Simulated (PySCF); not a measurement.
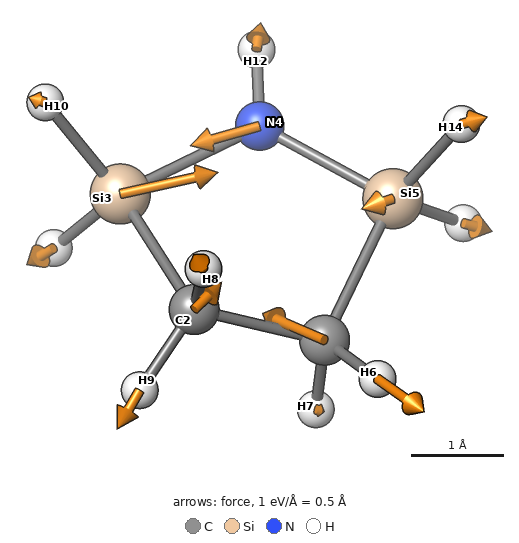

Starting geometry of C2H9NSi2 with the computed forces as orange arrows. A ball-and-stick model, seen at a tilt.

The start comes from GFN2-xTB. Its atoms were then displaced at random by about 0.01 Å.

Computed with PBE0-D3(BJ)/def2-SVP geometry optimisation, gas phase (PySCF 2.14.0, density-fitted response routines). 

What follows when this structure is relaxed?

It isn't relaxed: the largest force vector, on a Si atom, is 2.28 eV/Å. The final displacements follow the starting forces only in part (cosine between the two patterns 0.40). The largest move after the best rigid fit is that of an H atom, 0.13 Å. Largest moves by element: H 0.13 Å, N 0.06 Å, C 0.04 Å, Si 0.04 Å. Near-neighbour distances that change, for instance: H–Si 1.450 → 1.501 Å, C–H 1.053 → 1.102 Å, N–Si 1.785 → 1.745 Å, C–H 1.074 → 1.102 Å. Among the angles between lasting bonds that change: H–Si–H 112.0° → 106.8°, H–Si–H 111.1° → 106.7°, Si–N–H 119.0° → 122.6°. Over 8 geometry steps the energy falls by 21.7 kJ/mol. The run took 79 s on 1 thread of Arm Neoverse V1, on a shared host.
